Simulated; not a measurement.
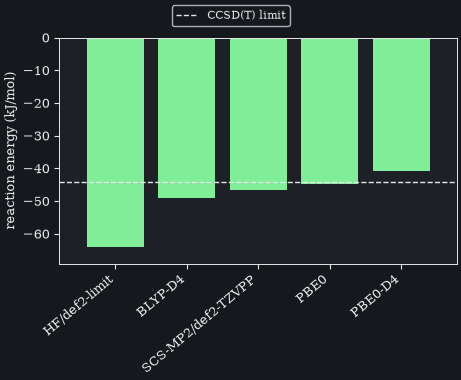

Electronic reaction energy of CH₆AlBO₂Si ([OH][Al]([OH])[CH]1B[SiH2]1) + H₂Se ([SeH2]) → AlH₃SeO₂ ([OH][Al]([OH])[SeH]) + CH₅BSi (B1C[SiH2]1) (SMILES in brackets) at several levels (functionals in def2-TZVPP unless a basis is named), isolated molecules at PBE0-D4 triple-zeta geometries, minima by their frequencies, no zero-point or thermal terms. The line is frozen-core CCSD(T) at the basis limit (MP2 extrapolated from triple and quadruple zeta, plus CCSD(T) less MP2 in a smaller set). No dispersion term is added to PBE0. The distance of SCS-MP2/def2-TZVPP to the limit includes basis error.

What do zero-point energy and temperature add?

Zero-point change 9.3 kJ/mol; at 298.15 K and 1 bar the CCSD(T) limit plus thermal terms gives an enthalpy of reaction of −36.5 and a free energy of −42.6 kJ/mol (harmonic PBE0-D4 modes, ideal gas).

Give the values.

| level | kJ/mol | less CCSD(T) limit |
| --- | --- | --- |
| HF/def2-limit | −64.0 | −19.9 |
| BLYP-D4 | −48.9 | −4.8 |
| SCS-MP2/def2-TZVPP | −46.5 | −2.4 |
| PBE0 | −44.6 | −0.5 |
| PBE0-D4 | −40.7 | 3.4 |
| CCSD(T) limit | −44.1 | 0.0 |

Known limits of this run: no scalar relativity up to krypton; outer-core shells are correlated without core-valence functions, which makes the correlated values less sure; one conformer of each flexible molecule.
